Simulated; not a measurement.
System: Ir(100) film of 2 layers.

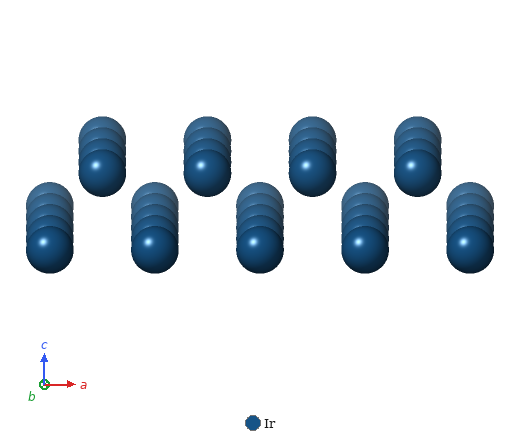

The structure (iridium blue). 4×4×1 cells are drawn. Some periodic images of atoms are drawn too.

The cell holds 2 atoms: 2 Ir. Cell: a = 2.660 Å, b = 2.660 Å, c = 27.640 Å, α = 90.0°, β = 90.0°, γ = 90.0°. It derives from Ir. Vacuum lies along c.

```
Ir
1.0
     2.65973    0.00000    0.00000
     0.00000    2.65973    0.00000
     0.00000    0.00000   27.64000
Ir
2
Direct
  0.00000 0.00000 0.20092
  0.50000 0.50000 0.26651
```

Computed with an electronic-structure code: DFT PBE, scalar-relativistic, plane waves, PAW; PAW set soft_1. Settings: cutoff 420 eV, 12×12×1 k-mesh, Methfessel-Paxton occupations, smearing width 0.2 eV, 16×16×1 scattering mesh, 4×4×1 q-mesh, PAW set soft 1. Values taken over the cell's volume include its vacuum. No spin–orbit coupling, which matters for Ir. The structure is a hand-built model.

Q: Predict the Eliashberg function α²F against phonon energy.

λ = 2∫α²F(ω)/ω dω weights soft modes most: the lower half of the spectrum holds 21 % of the area but 40 % of λ. The coupling constant from the curve is λ = 0.54; modes below 14.0 meV give half. The most distinct maxima of the Eliashberg function α²F (α²F) lie at 12.69, 13.85, 14.62, 16.75 and 23.73 meV, the highest at 14.6 meV.

The Eliashberg function α²F has structure finer than the step of the table below, so its rows give means over 2 meV, whole bins alone (the curve runs from 0.097 to 24.7 meV). Peaks (meV: height): α²F 12.7: 0.292, 13.8: 0.467, 14.6: 0.543, 16.8: 0.439, 18.7: 0.208, 23.7: 0.267; α²F tr 12.7: 0.413, 14.6: 0.762, 16.8: 0.631, 23.7: 0.325.

The Eliashberg function α²F by phonon energy; means over each step:

```csv
phonon energy (meV),α²F,α²F tr
2,0.0189,0.0139
4,0.0388,0.0397
6,0.0464,0.0561
8,0.0609,0.0837
10,0.102,0.128
12,0.196,0.258
14,0.344,0.443
16,0.332,0.462
18,0.160,0.203
20,0.136,0.184
22,0.149,0.172
```

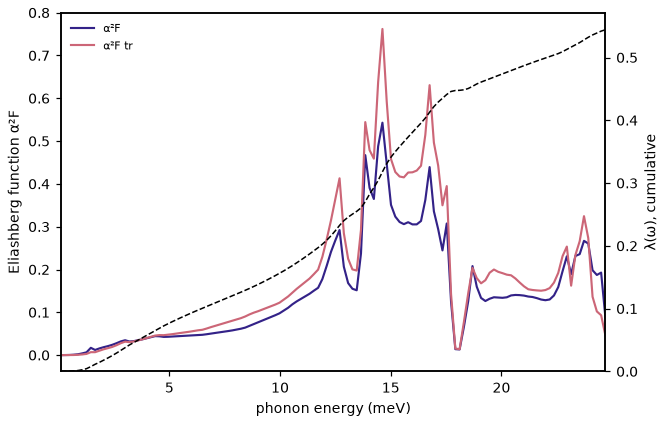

Eliashberg function α²F, plotted against phonon energy. The dashed line is the running λ.

The run (DFPT phonons and electron-phonon coupling, PBE, Ir, 2 atoms, k-mesh 12×12×1, cutoff 420 eV, q-mesh 4×4×1, dense mesh 16×16×1) took 5.3 min on 4 threads of Arm Neoverse V1, shared host.

[Logs are printed without paths, hosts, clocks, repeated set-up lines and the standing remarks that a program may print on its own settings, such as how far it seeks lower states.]

[Hosts, paths, dates, database ids (printed as entryN), source tags and the programs' standing remarks are cut or masked in the printed files.]
